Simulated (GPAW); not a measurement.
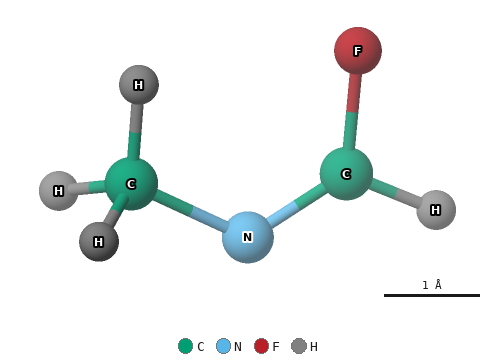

The structure (ball-and-stick view, seen at a tilt). Bond lengths as drawn: C–F 1.35 Å, C–H 1.09 Å and C–N 1.24 to 1.44 Å.

**Calculation of the molecule and its ions, with input and output: C2H4FN (part 1 of 3)**

C2H4FN, SMILES CN=CF, computed with PBE/dzp, RKS, scalar-relativistic datasets (GPAW 26.7.0).

The geometry comes from this level: PBE0-D4/def2-TZVP.

### What the program printed
```
__  _  _
 | _ |_)|_||  |
 |__||  | ||/\| - 26.7.0

units:  Angstrom and eV
cores:  1
OpenMP: False

Versions:
  Python: 3.12.14
  ASE:    3.29.0
  Numpy:  2.5.5
  Scipy:  1.18.1
  Libxc:  7.0.0

Input parameters:
  mode=LCAO(),
  basis={'default': 'dzp'},
  charge=0.0,
  h=0.22,
  maxiter=100,
  occupations=Occupations(name='fermi-dirac', width=0.0, fixmagmom=False),
  symmetry=Symmetry(point_group=False, time_reversal=False),
  xc=XC(name='PBE')
         .-------------------------.
        /|                         |
       / |                         |
      /  |                         |
     /   |                         |
    /    |                         |
   /     |                         |
  /      |                         |
 *       |                         |
 |       |        H                |
 |       |          N              |
 |       |        CH H             |
 |       |       H                 |
 |       |     F                   |
 |       .-------------------------.
 |      /                         /
 |     /                         /
 |    /                         /
 |   /                         /
 |  /                         /
 | /                         /
 |/                         /
 *-------------------------*

Atoms  # Å, Bohr magnetons
|   | symbol |        x |        y |        z |    initial magnetic moments |
|---|--------|----------|----------|----------|-----------------------------|
| 0 |      C | 5.237800 | 7.504600 | 5.212300 | ( 0.0000,  0.0000,  0.0000) |
| 1 |      N | 5.852500 | 6.489400 | 6.032500 | ( 0.0000,  0.0000,  0.0000) |
| 2 |      C | 5.532000 | 5.297100 | 5.934400 | ( 0.0000,  0.0000,  0.0000) |
| 3 |      F | 4.606300 | 4.806300 | 5.084600 | ( 0.0000,  0.0000,  0.0000) |
| 4 |      H | 4.500000 | 7.127300 | 4.500000 | ( 0.0000,  0.0000,  0.0000) |
| 5 |      H | 4.760500 | 8.236400 | 5.868200 | ( 0.0000,  0.0000,  0.0000) |
| 6 |      H | 6.024300 | 8.032900 | 4.669000 | ( 0.0000,  0.0000,  0.0000) |
| 7 |      H | 5.966800 | 4.500000 | 6.530200 | ( 0.0000,  0.0000,  0.0000) |

Unit cell  # Å
| periodic |         x |         y |         z |   lengths |    angles |
|----------|-----------|-----------|-----------|-----------|-----------|
|       no | 10.524300 |  0.000000 |  0.000000 | 10.524300 | 90.000000 |
|       no |  0.000000 | 12.736400 |  0.000000 | 12.736400 | 90.000000 |
|       no |  0.000000 |  0.000000 | 11.030200 | 11.030200 | 90.000000 |

Number of symmetries: 1
Symmetry operations  # r_c * U_cc + t_c -> r_c
|   | kind |            matrix            |
|---|------|------------------------------|
| 0 |  E   |  1, 0, 0,  0, 1, 0,  0, 0, 1 |

BZ-sampling:
  Number of BZ points: 1
  Number of IBZ points: 1

  Monkhorst-Pack size: [1, 1, 1]
  Monkhorst-Pack shift: [0, 0, 0]

K-points  # in reciprocal-cell coordinates
|   |                                coordinates |     weight |
|---|--------------------------------------------|------------|
| 0 | (  0.00000000,   0.00000000,   0.00000000) | 1.00000000 |

basis functions: 72
Spin-components: 1 (collinear spins)
Bands:           19
Projectors:      32
Spin-degeneracy: 2
Datatype:        <class 'float'>

  Storage: CPU
  Wave functions: 10_944 bytes (10_944 per core)

Parallelization:
  kpt:    1
  domain: 1
  band:   1

Density:
  Valence electrons: 24.0
  Components: 1
  Grid points: [48 56 52]
  Charge: 0.0  # |e|

Potential:
  Grid points: [48 56 52]

species:
  C:
    name:    Carbon
    Z:       6.0
    valence: 4
    core:    2
    charge:  0.0  # [|e|]
    file:    C.PBE.gz
    compensation charges:
      type: gauss
      rc: 0.20  # [Å]
      lmax: 2
    cutoffs:
      filter: 1.14  # [Å]
      core: 1.14  # [Å]
    projectors
    | kind |    occ | energy [eV] | rcut [Å] |
    |------|--------|-------------|----------|
    |   2s |  2.000 |     -13.751 |    0.635 |
    |   2p |  2.000 |      -5.284 |    0.635 |
    |    s |        |      13.461 |    0.635 |
    |    p |        |      21.927 |    0.635 |
    |    d |        |       0.000 |    0.635 |

    LCAO basis set for C:
      Name: dzp
      File: C.dzp.basis.gz
      Number of radial functions: 5
      Number of spherical harmonics: 13
        l=0, rc=5.5469 Bohr: 2s-sz confined orbital
        l=1, rc=6.6719 Bohr: 2p-sz confined orbital
        l=0, rc=3.0312 Bohr: 2s-dz split-valence wave
        l=1, rc=3.7500 Bohr: 2p-dz split-valence wave
        l=2, rc=6.6719 Bohr: d-type Gaussian polarization
      Number of RI-basis functions 0

  N:
    name:    Nitrogen
    Z:       7.0
    valence: 5
    core:    2
    charge:  0.0  # [|e|]
    file:    N.PBE.gz
    compensation charges:
      type: gauss
      rc: 0.18  # [Å]
      lmax: 2
    cutoffs:
      filter: 1.11  # [Å]
      core: 0.96  # [Å]
    projectors
    | kind |    occ | energy [eV] | rcut [Å] |
    |------|--------|-------------|----------|
    |   2s |  2.000 |     -18.583 |    0.603 |
    |   2p |  3.000 |      -7.089 |    0.529 |
    |    s |        |       8.629 |    0.603 |
    |    p |        |      20.123 |    0.529 |
    |    d |        |       0.000 |    0.577 |

    LCAO basis set for N:
      Name: dzp
      File: N.dzp.basis.gz
      Number of radial functions: 5
      Number of spherical harmonics: 13
        l=0, rc=4.8594 Bohr: 2s-sz confined orbital
        l=1, rc=6.0625 Bohr: 2p-sz confined orbital
        l=0, rc=2.6094 Bohr: 2s-dz split-valence wave
        l=1, rc=3.2656 Bohr: 2p-dz split-valence wave
        l=2, rc=6.0625 Bohr: d-type Gaussian polarization
      Number of RI-basis functions 0

  F:
    name:    Fluorine
    Z:       9.0
    valence: 7
    core:    2
    charge:  0.0  # [|e|]
    file:    F.PBE.gz
    compensation charges:
      type: gauss
      rc: 0.20  # [Å]
      lmax: 2
    cutoffs:
      filter: 1.14  # [Å]
      core: 0.74  # [Å]
    projectors
    | kind |    occ | energy [eV] | rcut [Å] |
    |------|--------|-------------|----------|
    |   2s |  2.000 |     -29.898 |    0.635 |
    |   2p |  5.000 |     -11.110 |    0.635 |
    |    s |        |      -2.687 |    0.635 |
    |    p |        |      16.102 |    0.635 |
    |    d |        |       0.000 |    0.635 |

    LCAO basis set for F:
      Name: dzp
      File: F.dzp.basis.gz
      Number of radial functions: 5
      Number of spherical harmonics: 13
        l=0, rc=3.8594 Bohr: 2s-sz confined orbital
        l=1, rc=4.8750 Bohr: 2p-sz confined orbital
        l=0, rc=2.0156 Bohr: 2s-dz split-valence wave
        l=1, rc=2.6094 Bohr: 2p-dz split-valence wave
        l=2, rc=4.8750 Bohr: d-type Gaussian polarization
      Number of RI-basis functions 0

  H:
    name:    Hydrogen
    Z:       1.0
    valence: 1
    core:    0
    charge:  0.0  # [|e|]
    file:    H.PBE.gz
    compensation charges:
      type: gauss
      rc: 0.15  # [Å]
      lmax: 2
    cutoffs:
      filter: 0.85  # [Å]
      core: 0.53  # [Å]
    projectors
    | kind |    occ | energy [eV] | rcut [Å] |
    |------|--------|-------------|----------|
    |   1s |  1.000 |      -6.494 |    0.476 |
    |    s |        |      20.717 |    0.476 |
    |    p |        |       0.000 |    0.476 |

    LCAO basis set for H:
      Name: dzp
      File: H.dzp.basis.gz
      Number of radial functions: 3
      Number of spherical harmonics: 5
        l=0, rc=6.4219 Bohr: 1s-sz confined orbital
        l=0, rc=3.6094 Bohr: 1s-dz split-valence wave
        l=1, rc=6.4219 Bohr: p-type Gaussian polarization
      Number of RI-basis functions 0

Reference energy: -6301.019169  # eV

eigensolver:
  <gpaw.new.lcao.eigensolver.LCAOEigensolver object at 0x7fe4f3078800>
density mixing:
  MSR1-Mixer
  Pratt-step length: 0.05
  Maximum mixing coefficient: 0.75
  Old densities: 10
  SVD Regularization: 0.005
  Good broyden scale: 1.0
  Trust region scale: 1.0
  Backstep threshold: 4.0
  History deletion threshold: 6.0
  Fourier metric: weight=20.0, sigma=0.015

occupation numbers:
  # Zero width

FastPoissonSolver using
    Stencil: 6*3+1=19 point O(h^6) finite-difference Laplacian
    FFT axes: []
    FST axes: [np.int64(0), np.int64(2), np.int64(1)]

xc functional:
  name: PBE with 2 nearest neighbor stencil
interpolation: tri-quintic # 5. degree polynomial

         .-------------------------.
        /|                         |
       / |                         |
      /  |                         |
     /   |                         |
    /    |                         |
   /     |                         |
  /      |                         |
 *       |                         |
 |       |        H                |
 |       |          N              |
 |       |        CH H             |
 |       |       H                 |
 |       |     F                   |
 |       .-------------------------.
 |      /                         /
 |     /                         /
 |    /                         /
 |   /                         /
 |  /                         /
 | /                         /
 |/                         /
 *-------------------------*

Atoms  # Å, Bohr magnetons
|   | symbol |        x |        y |        z |    initial magnetic moments |
|---|--------|----------|----------|----------|-----------------------------|
| 0 |      C | 5.237800 | 7.504600 | 5.212300 | ( 0.0000,  0.0000,  0.0000) |
| 1 |      N | 5.852500 | 6.489400 | 6.032500 | ( 0.0000,  0.0000,  0.0000) |
| 2 |      C | 5.532000 | 5.297100 | 5.934400 | ( 0.0000,  0.0000,  0.0000) |
| 3 |      F | 4.606300 | 4.806300 | 5.084600 | ( 0.0000,  0.0000,  0.0000) |
| 4 |      H | 4.500000 | 7.127300 | 4.500000 | ( 0.0000,  0.0000,  0.0000) |
| 5 |      H | 4.760500 | 8.236400 | 5.868200 | ( 0.0000,  0.0000,  0.0000) |
| 6 |      H | 6.024300 | 8.032900 | 4.669000 | ( 0.0000,  0.0000,  0.0000) |
| 7 |      H | 5.966800 | 4.500000 | 6.530200 | ( 0.0000,  0.0000,  0.0000) |

Unit cell  # Å
| periodic |         x |         y |         z |   lengths |    angles |
|----------|-----------|-----------|-----------|-----------|-----------|
|       no | 10.524300 |  0.000000 |  0.000000 | 10.524300 | 90.000000 |
|       no |  0.000000 | 12.736400 |  0.000000 | 12.736400 | 90.000000 |
|       no |  0.000000 |  0.000000 | 11.030200 | 11.030200 | 90.000000 |

Number of symmetries: 1
Symmetry operations  # r_c * U_cc + t_c -> r_c
|   | kind |            matrix            |
|---|------|------------------------------|
| 0 |  E   |  1, 0, 0,  0, 1, 0,  0, 0, 1 |

BZ-sampling:
  Number of BZ points: 1
  Number of IBZ points: 1

  Monkhorst-Pack size: [1, 1, 1]
  Monkhorst-Pack shift: [0, 0, 0]

K-points  # in reciprocal-cell coordinates
|   |                                coordinates |     weight |
|---|--------------------------------------------|------------|
| 0 | (  0.00000000,   0.00000000,   0.00000000) | 1.00000000 |

basis functions: 72
Spin-components: 1 (collinear spins)
Bands:           19
Projectors:      32
Spin-degeneracy: 2
Datatype:        <class 'float'>

  Storage: CPU
  Wave functions: 10_944 bytes (10_944 per core)

Parallelization:
  kpt:    1
  domain: 1
  band:   1

Density:
  Valence electrons: 24.0
  Components: 1
  Grid points: [48 56 52]
  Charge: 0.0  # |e|

Potential:
  Grid points: [48 56 52]

species:
  C:
    name:    Carbon
    Z:       6.0
    valence: 4
    core:    2
    charge:  0.0  # [|e|]
    file:    C.PBE.gz
    compensation charges:
      type: gauss
      rc: 0.20  # [Å]
      lmax: 2
    cutoffs:
      filter: 1.14  # [Å]
      core: 1.14  # [Å]
    projectors
    | kind |    occ | energy [eV] | rcut [Å] |
    |------|--------|-------------|----------|
    |   2s |  2.000 |     -13.751 |    0.635 |
    |   2p |  2.000 |      -5.284 |    0.635 |
    |    s |        |      13.461 |    0.635 |
    |    p |        |      21.927 |    0.635 |
    |    d |        |       0.000 |    0.635 |

    LCAO basis set for C:
      Name: dzp
      File: C.dzp.basis.gz
      Number of radial functions: 5
      Number of spherical harmonics: 13
        l=0, rc=5.5469 Bohr: 2s-sz confined orbital
        l=1, rc=6.6719 Bohr: 2p-sz confined orbital
        l=0, rc=3.0312 Bohr: 2s-dz split-valence wave
        l=1, rc=3.7500 Bohr: 2p-dz split-valence wave
        l=2, rc=6.6719 Bohr: d-type Gaussian polarization
      Number of RI-basis functions 0

  N:
    name:    Nitrogen
    Z:       7.0
    valence: 5
    core:    2
    charge:  0.0  # [|e|]
    file:    N.PBE.gz
    compensation charges:
      type: gauss
      rc: 0.18  # [Å]
      lmax: 2
    cutoffs:
      filter: 1.11  # [Å]
      core: 0.96  # [Å]
    projectors
    | kind |    occ | energy [eV] | rcut [Å] |
    |------|--------|-------------|----------|
    |   2s |  2.000 |     -18.583 |    0.603 |
    |   2p |  3.000 |      -7.089 |    0.529 |
    |    s |        |       8.629 |    0.603 |
    |    p |        |      20.123 |    0.529 |
    |    d |        |       0.000 |    0.577 |

    LCAO basis set for N:
      Name: dzp
      File: N.dzp.basis.gz
      Number of radial functions: 5
      Number of spherical harmonics: 13
        l=0, rc=4.8594 Bohr: 2s-sz confined orbital
        l=1, rc=6.0625 Bohr: 2p-sz confined orbital
        l=0, rc=2.6094 Bohr: 2s-dz split-valence wave
        l=1, rc=3.2656 Bohr: 2p-dz split-valence wave
        l=2, rc=6.0625 Bohr: d-type Gaussian polarization
      Number of RI-basis functions 0

  F:
    name:    Fluorine
    Z:       9.0
    valence: 7
    core:    2
    charge:  0.0  # [|e|]
    file:    F.PBE.gz
    compensation charges:
      type: gauss
      rc: 0.20  # [Å]
      lmax: 2
    cutoffs:
      filter: 1.14  # [Å]
      core: 0.74  # [Å]
    projectors
    | kind |    occ | energy [eV] | rcut [Å] |
    |------|--------|-------------|----------|
    |   2s |  2.000 |     -29.898 |    0.635 |
    |   2p |  5.000 |     -11.110 |    0.635 |
    |    s |        |      -2.687 |    0.635 |
    |    p |        |      16.102 |    0.635 |
    |    d |        |       0.000 |    0.635 |

    LCAO basis set for F:
      Name: dzp
      File: F.dzp.basis.gz
      Number of radial functions: 5
      Number of spherical harmonics: 13
        l=0, rc=3.8594 Bohr: 2s-sz confined orbital
        l=1, rc=4.8750 Bohr: 2p-sz confined orbital
        l=0, rc=2.0156 Bohr: 2s-dz split-valence wave
        l=1, rc=2.6094 Bohr: 2p-dz split-valence wave
        l=2, rc=4.8750 Bohr: d-type Gaussian polarization
      Number of RI-basis functions 0

  H:
    name:    Hydrogen
    Z:       1.0
    valence: 1
    core:    0
    charge:  0.0  # [|e|]
    file:    H.PBE.gz
    compensation charges:
      type: gauss
      rc: 0.15  # [Å]
      lmax: 2
    cutoffs:
      filter: 0.85  # [Å]
      core: 0.53  # [Å]
    projectors
    | kind |    occ | energy [eV] | rcut [Å] |
    |------|--------|-------------|----------|
    |   1s |  1.000 |      -6.494 |    0.476 |
    |    s |        |      20.717 |    0.476 |
    |    p |        |       0.000 |    0.476 |

    LCAO basis set for H:
      Name: dzp
      File: H.dzp.basis.gz
      Number of radial functions: 3
      Number of spherical harmonics: 5
        l=0, rc=6.4219 Bohr: 1s-sz confined orbital
        l=0, rc=3.6094 Bohr: 1s-dz split-valence wave
        l=1, rc=6.4219 Bohr: p-type Gaussian polarization
      Number of RI-basis functions 0

Reference energy: -6301.019169  # eV

eigensolver:
  <gpaw.new.lcao.eigensolver.LCAOEigensolver object at 0x7fe4edcf96a0>
density mixing:
  MSR1-Mixer
  Pratt-step length: 0.05
  Maximum mixing coefficient: 0.75
  Old densities: 10
  SVD Regularization: 0.005
  Good broyden scale: 1.0
  Trust region scale: 1.0
  Backstep threshold: 4.0
  History deletion threshold: 6.0
  Fourier metric: weight=20.0, sigma=0.015

occupation numbers:
  # Zero width

FastPoissonSolver using
    Stencil: 6*3+1=19 point O(h^6) finite-difference Laplacian
    FFT axes: []
    FST axes: [np.int64(0), np.int64(2), np.int64(1)]

xc functional:
  name: PBE with 2 nearest neighbor stencil
interpolation: tri-quintic # 5. degree polynomial

Initialization done in: 6.220 s

convergence criteria:
- Maximum [total energy] change in last 3 cyles: 0.0005 eV / valence electron
- Maximum integral of absolute [dens]ity change: 0.0001 electrons / valence electron
- Maximum integral of absolute [eigenst]ate change: 4e-08 eV^2 / valence electron
maximum number of iterations: 100

SCF iterations
|iter     |     time |      energy | eigst |  dens |
|---------|----------|-------------|-------|-------|
|iter:   1| 00:00:07 |  -43.427604 |      c|       |
|iter:   2| 00:00:07 |  -43.084051 |      c| -0.83 |
|iter:   3| 00:00:08 |  -41.747131 |      c| -0.87 |
|iter:   4| 00:00:09 |  -41.688485 |      c| -1.41 |
|iter:   5| 00:00:09 |  -41.674447 |      c| -1.97 |
|iter:   6| 00:00:10 |  -41.674051 |      c| -2.28 |
|iter:   7| 00:00:11 |  -41.674062c|      c| -2.99 |
|iter:   8| 00:00:12 |  -41.674064c|      c| -3.56 |
|iter:   9| 00:00:12 |  -41.674064c|      c| -4.25c|

Converged in 9 steps
SCF loop duration: 5.853 s (0.650 s/step)
Energy contributions relative to reference atoms: (reference = -6301.019169)

Energy contributions:
  Kinetic:          40.337433
  Coulomb:         -42.660167
  Zero:              1.632005
  External:          0.000000
  Xc:              -40.983335
  Entropy:           0.000000
  Spinorbit:         0.000000
  ----------------------------
  Free energy:     -41.674064
  Extrapolated:    -41.674064

dipole moment: (-0.040951, 0.019193, -0.044007)  # |e|*Ang

Fermi level: -3.469
Eigenvalues  # (at kpt = [0.000, 0.000, 0.000])
| band index |      eig [eV] | occ [0-2] |
|------------|---------------|-----------|
|          0 |       -30.660 |     2.000 |
|        ... |               |           |
|          4 |       -12.960 |     2.000 |
|          5 |       -12.107 |     2.000 |
|          6 |       -11.373 |     2.000 |
|          7 |       -10.274 |     2.000 |
|          8 |        -9.888 |     2.000 |
|          9 |        -8.949 |     2.000 |
|         10 |        -7.086 |     2.000 |
|         11 |        -6.267 |     2.000 |
|         12 |        -0.672 |     0.000 |
|         13 |         2.103 |     0.000 |
|         14 |         2.763 |     0.000 |
|         15 |         3.266 |     0.000 |
|         16 |         3.867 |     0.000 |
|         17 |         4.234 |     0.000 |
|         18 |         4.915 |     0.000 |
```

Timing: the GPAW run behind this (8 atoms in its input) took 33 s on one thread of Intel Xeon at 2.7 GHz. The host was shared with other jobs.
